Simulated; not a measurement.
**CH4F2Ge: rigid torsion scan from a Python script**

The task is a rigid torsion scan, for CH4F2Ge.

Computed with an electronic-structure code, driven from Python. Level of theory: r2SCAN0/def2-SVP.

### Step 1. Starting point

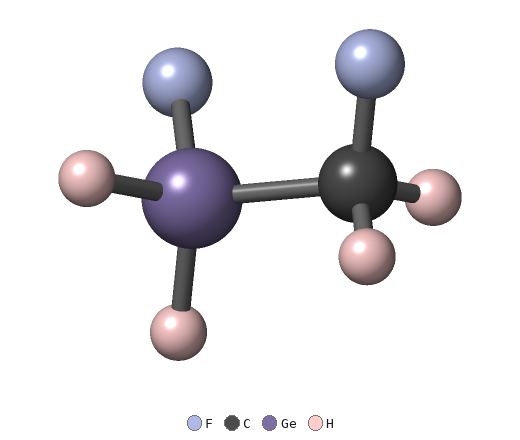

The starting structure, viewed from a chosen angle; fluorine light blue, carbon dark grey, germanium purple, hydrogen pink.

The script holds or builds the structure itself.

### Step 2. The code

torsion.py

```python
"""Energy of CH4F2Ge as one group turns about a bond."""

import logging
import sys

import dft
from ase import Atoms

logging.basicConfig(stream=sys.stdout, format="%(levelname)s %(message)s")
logger = logging.getLogger("dft_job")
logger.setLevel(logging.INFO)

BASIS_SET = "def2-SVP"
XC = "r2scan0"
FMAX = 0.02


def main() -> None:
    atoms = Atoms(["F", "C", "Ge", "F", "H", "H", "H", "H"], positions=[
        (1.6253, 0.5957, 0.8899),
        (1.0084, -0.1658, -0.0838),
        (-0.9185, 0.0659, 0.0363),
        (-1.3206, 1.7578, -0.2065),
        (1.3579, 0.1598, -1.085),
        (1.2618, -1.2352, 0.067),
        (-1.4053, -0.3863, 1.4367),
        (-1.6088, -0.7918, -1.0546),
    ])

    # relax first, so that the scan starts from a minimum
    first = (
        dft.Crystal.molecule_from_ase(atoms).calculation()
        .basis(gaussian=BASIS_SET)
        .functional(XC)
        .relax(force_tolerance=FMAX, max_steps=80)
    )
    atoms.positions = first.run(threads=1, pin="off").report["positions_ang"]

    start = atoms.get_dihedral(0, 1, 2, 3)
    energies = {}
    for turn in range(0, 360, 40):
        turned = atoms.copy()
        turned.set_dihedral(0, 1, 2, 3, start + turn, indices=[2, 3, 6, 7])
        job = dft.Crystal.molecule_from_ase(turned).calculation()
        job = job.basis(gaussian=BASIS_SET)
        job = job.functional(XC)
        energies[round((start + turn) % 360)] = job.run(threads=1, pin="off").report["free_energy_ev"]
    floor = min(energies.values())
    logger.info("dihedral F0-C1-Ge2-F3 (deg)   E - E(min) (eV)")
    for angle, e in sorted(energies.items()):
        logger.info(f"{angle:8d} {(e - floor):14.3f}  " + "#" * int(30 * (e - floor) / max(max(energies.values()) - floor, 1e-9)))


if __name__ == "__main__":
    main()
```

### Step 3. The run

Command:

```bash
python torsion.py
```

Standard output:

```text
INFO dihedral F0-C1-Ge2-F3 (deg)   E - E(min) (eV)
INFO       38          0.067  ##############
INFO       78          0.002
INFO      118          0.023  #####
INFO      158          0.003
INFO      198          0.000
INFO      238          0.026  #####
INFO      278          0.004
INFO      318          0.052  ###########
INFO      358          0.136  ##############################
```

Wall time 83 s (1 thread of Arm Neoverse V2, shared host); peak memory 0.3 GiB.

### Step 4. How the relaxation of run 0 went

Relaxation path:

```csv
step,energy from step 1 (eV),largest force component (eV/Å)
1,0.0000,0.7475
2,-0.0519,0.2723
3,-0.0604,0.1130
4,-0.0632,0.0699
5,-0.0659,0.1080
6,-0.0667,0.0791
7,-0.0670,0.0166
```

Step 1 is the start.

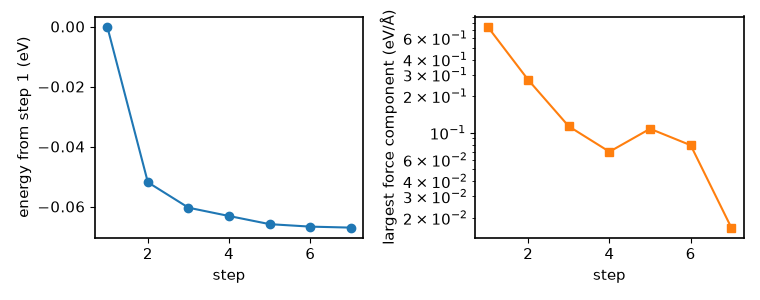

Energy and largest force along the relaxation.

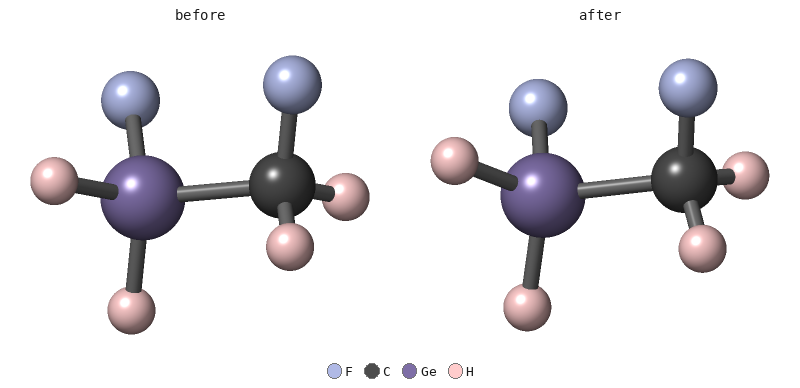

Before and after, at one scale.

Before: Bond lengths: F1–C2 1.381 Å, C2–Ge3 1.944 Å, Ge3–F4 1.756 Å, C2–H5 1.109 Å, C2–H6 1.109 Å, Ge3–H7 1.550 Å, Ge3–H8 1.550 Å. Angles: F1–C2–Ge3 109.5°, F1–C2–H5 109.5°, F1–C2–H6 109.5°, Ge3–C2–H5 109.4°, Ge3–C2–H6 109.4°, H5–C2–H6 109.5°, C2–Ge3–F4 109.5°, C2–Ge3–H7 109.4°, C2–Ge3–H8 109.4°, F4–Ge3–H7 109.5°, F4–Ge3–H8 109.5°, H7–Ge3–H8 109.5°.

After: Bond lengths: F1–C2 1.371 Å, C2–Ge3 1.952 Å, Ge3–F4 1.736 Å, C2–H5 1.099 Å, C2–H6 1.100 Å, Ge3–H7 1.525 Å, Ge3–H8 1.529 Å. Angles: F1–C2–Ge3 110.0°, F1–C2–H5 109.4°, F1–C2–H6 109.3°, Ge3–C2–H5 109.7°, Ge3–C2–H6 110.3°, H5–C2–H6 108.0°, C2–Ge3–F4 106.8°, C2–Ge3–H7 111.7°, C2–Ge3–H8 111.4°, F4–Ge3–H7 106.6°, F4–Ge3–H8 106.1°, H7–Ge3–H8 113.8°.

Run 0 is this relaxation; the runs after it count from 1.

### Step 5. What each run gave

From the records of these 9 runs:

```tsv
run	turn (°)	energy from run 4 (eV)	SCF cycles	CPU time (s)
1	0	0.0018	16	4.4
2	40	0.0231	16	4.5
3	80	0.0032	16	4.5
4	120	0.0000	16	4.4
5	160	0.0257	16	4.5
6	200	0.0038	16	4.5
7	240	0.0523	17	4.5
8	280	0.1360	16	4.5
9	320	0.0669	16	4.5
```

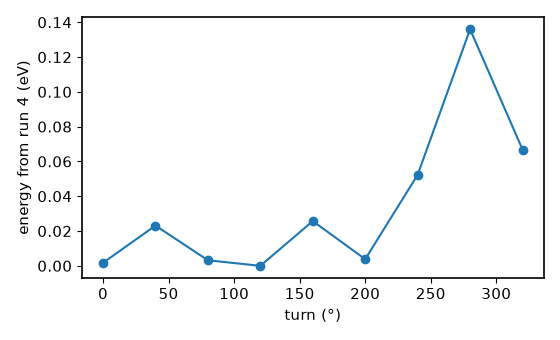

Energy against turn; lines join the points.

### Step 6. Outcome

| quantity | value |
| --- | --- |
| runs compared | 9 |
| range of energy | 0.136 eV |
| lowest point, turn (°) | 120 |

In words: The lowest point lies at a turn of 120°, the highest 0.136 eV (13.1 kJ/mol) above it at 280°. The grid can miss the true lowest and highest points, and the rest of the molecule is held rigid. Run 0: After 6 moves the largest shift is 0.228 Å, of atom 1 (F). The scan is rigid and the energies are electronic, in a modest basis. With rigid groups the curve can differ much from the relaxed path, the start wasn't checked as a minimum of this torsion, and equivalent turns needn't return to the same energy.
